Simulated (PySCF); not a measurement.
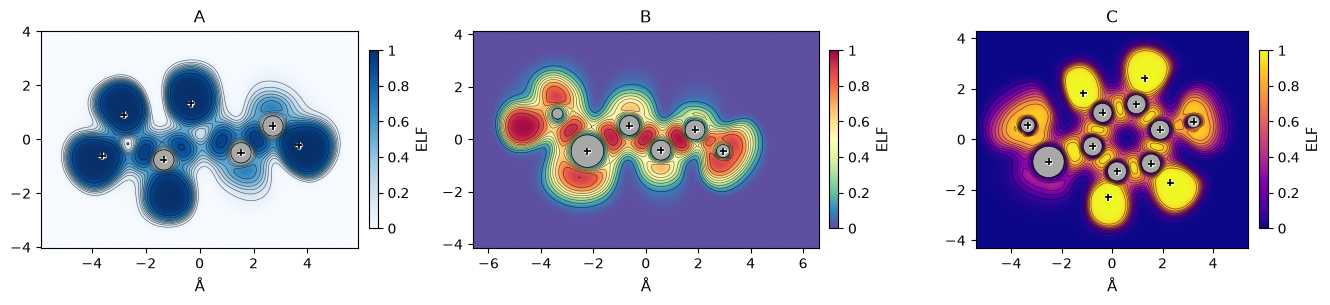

The electron localisation function of 3 systems, each on a plane through atoms (crosses mark nuclei in the plane; grey discs cover the cores).

All numbers below come from PBE0/pcSseg-1, SCF density, gas phase, non-relativistic (PySCF 2.14.0).

System 1: C6H5FO3P (charge −1), the plane of atoms C7, C6 and H13. Geometry: GFN2-xTB.

```yaml
atoms:
  - { symbol: O, position_ang: [2.3931, -1.0105, -1.7346] }
  - { symbol: P, position_ang: [2.2236, -0.3533, -0.4175] }
  - { symbol: O, position_ang: [2.8209, -0.9212, 0.8270] }
  - { symbol: O, position_ang: [2.7293, 1.2290, -0.5224] }
  - { symbol: C, position_ang: [0.4116, -0.0976, -0.1246] }
  - { symbol: C, position_ang: [-0.2261, 1.1257, -0.0274] }
  - { symbol: C, position_ang: [-1.5927, 1.1923, 0.1927] }
  - { symbol: C, position_ang: [-2.2996, 0.0126, 0.3110] }
  - { symbol: F, position_ang: [-3.6496, 0.0719, 0.5284] }
  - { symbol: C, position_ang: [-1.6903, -1.2247, 0.2183] }
  - { symbol: C, position_ang: [-0.3252, -1.2633, -0.0007] }
  - { symbol: H, position_ang: [3.0364, 1.4006, 0.3654] }
  - { symbol: H, position_ang: [0.3488, 2.0346, -0.1321] }
  - { symbol: H, position_ang: [-2.1091, 2.1386, 0.2715] }
  - { symbol: H, position_ang: [-2.2819, -2.1237, 0.3158] }
  - { symbol: H, position_ang: [0.2031, -2.2021, -0.0822] }
```

System 2: C6H8F3P (SMILES C#CP(C)CCC(F)(F)F), the plane of atoms P3, C5 and C6. Geometry: GFN2-xTB.

```yaml
atoms:
  - { symbol: C, position_ang: [2.2859, 1.5273, 1.3448] }
  - { symbol: C, position_ang: [1.9080, 0.7122, 0.5459] }
  - { symbol: P, position_ang: [1.4439, -0.6062, -0.5410] }
  - { symbol: C, position_ang: [1.6897, 0.3000, -2.1401] }
  - { symbol: C, position_ang: [-0.4105, -0.3430, -0.4044] }
  - { symbol: C, position_ang: [-0.9136, -0.7840, 0.9665] }
  - { symbol: C, position_ang: [-2.4125, -0.6014, 1.0811] }
  - { symbol: F, position_ang: [-2.7890, 0.6773, 0.9221] }
  - { symbol: F, position_ang: [-3.0882, -1.3103, 0.1626] }
  - { symbol: F, position_ang: [-2.8815, -0.9880, 2.2786] }
  - { symbol: H, position_ang: [2.5993, 2.2725, 2.0171] }
  - { symbol: H, position_ang: [1.2630, -0.2878, -2.9516] }
  - { symbol: H, position_ang: [1.2243, 1.2840, -2.1149] }
  - { symbol: H, position_ang: [2.7579, 0.4122, -2.3188] }
  - { symbol: H, position_ang: [-0.6539, 0.7104, -0.5726] }
  - { symbol: H, position_ang: [-0.8923, -0.9386, -1.1855] }
  - { symbol: H, position_ang: [-0.6950, -1.8392, 1.1434] }
  - { symbol: H, position_ang: [-0.4442, -0.1909, 1.7554] }
```

System 3: C4H11P (SMILES CCPCC), the plane of atoms C2, C1 and H7. Geometry: GFN2-xTB, normal-mode sample at 300 K.

```xyz
16

C    -2.7163    0.3529   -0.1248
C    -1.4462   -0.3764    0.3682
P    -0.0134   -0.0052   -0.7217
C     1.4267   -0.3042    0.4778
C     2.7051    0.0563   -0.2884
H    -2.7465    1.4251    0.2754
H    -3.5967   -0.3218    0.2993
H    -2.9121    0.2937   -1.3224
H    -1.5463   -1.4858    0.0740
H    -1.1825   -0.3393    1.5180
H     0.2445    1.3306   -0.6690
H     1.3372   -1.3914    0.7395
H     1.3220    0.3527    1.3334
H     2.8581   -0.6884   -1.1489
H     2.7590    1.1236   -0.6474
H     3.6968   -0.0231    0.2501
```

**Match each panel to its system.**

Panel A is system 3, C4H11P: the plane holds C and H. C–C (1.55 Å): the ELF peaks at about 0.95 between the atoms; a shared electron pair. Panel B is system 2, C6H8F3P: the plane holds P, C and F. C–F (1.34 Å): the ELF peaks at about 0.85 between the atoms, as expected for a shared but strongly polarised pair. Panel C is system 1, C6H5FO3P: the plane holds P, O, C, F and H. C–F (1.37 Å): the ELF peaks at about 0.85 between the atoms; a polar covalent bond.

Time and hardware: 3 timed runs behind this (PBE0/pcSseg-1 NMR shielding; inputs of 16 to 18 atoms) took 22 to 53 s of wall time each, on one thread of Arm Neoverse V1 or Arm Neoverse V2. The hosts were shared with other jobs.
